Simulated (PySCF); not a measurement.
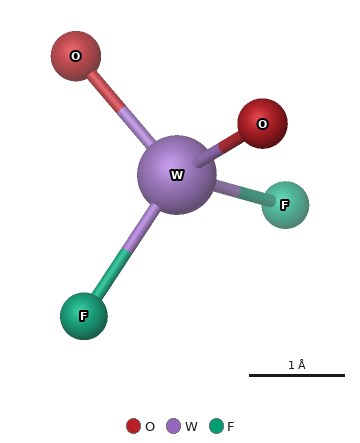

**Figure 1.** The structure (ball-and-stick view, seen at a tilt). Sticks mark near contacts. Bond lengths as drawn: F–W 1.85 Å and O–W 1.69 Å.

**Single-point calculation, with input and output: WO₂F₂**

- system: WO₂F₂, SMILES [O]=[W](=[O])([F])[F]
- method: SVWN5/def2-TZVPP, RKS, core potentials def2-svp (PySCF 2.14.0)

The geometry was optimised with PBE0-D4/def2-TZVP.

The program's output:
```
converged SCF energy = -415.233422364319
total energy: -415.23342236 hartree
```

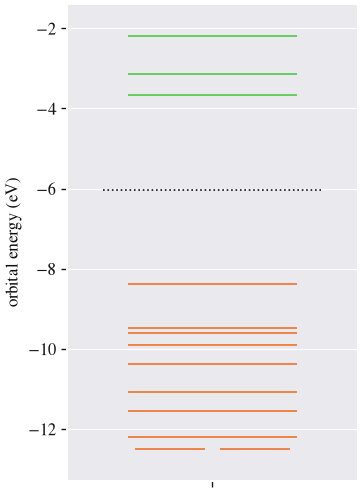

**Figure 2.** Orbital energies near the frontier; the dotted line parts filled from empty levels, and levels within 0.02 eV of each other stand side by side. Highest filled −8.39 eV, lowest empty −3.65 eV, 4.74 eV apart.

This output came from the following input.

Input file (calc.py):
```python
from pyscf import gto, dft

mol = gto.M(
    atom='''
O       -0.736275      -0.523274       1.424155
W        0.009844      -0.017536      -0.008327
O        1.519345      -0.781062      -0.068091
F       -1.007547      -0.571803      -1.449819
F        0.258886       1.813901       0.051649
''',
    verbose=3,
    charge=0,
    basis='def2-tzvpp',
    max_memory=1860,
    ecp={'W': 'def2-svp'},
)

calc0 = dft.RKS(mol)
calc0.xc = 'svwn'
calc0.grids.level = 5
calc0.conv_tol = 1e-10
calc0.kernel()
if not calc0.converged:
    calc0 = calc0.newton().run(calc0.mo_coeff, calc0.mo_occ)

e_tot = calc0.e_tot
print(f'total energy: {e_tot:.8f} hartree')
```

Launched with:
```bash
OMP_NUM_THREADS=1 python calc.py
```

Summary:

```csv
quantity,value
outcome,converged
total energy,−415.233422 hartree
basis functions,180
HOMO,−8.39 eV
LUMO,−3.65 eV
dipole moment,1.66 D
hardware,"1 thread of Intel Xeon (Granite Rapids), 32 GiB of memory available, shared host"
wall time,17 s
peak memory,1.3 GiB
```
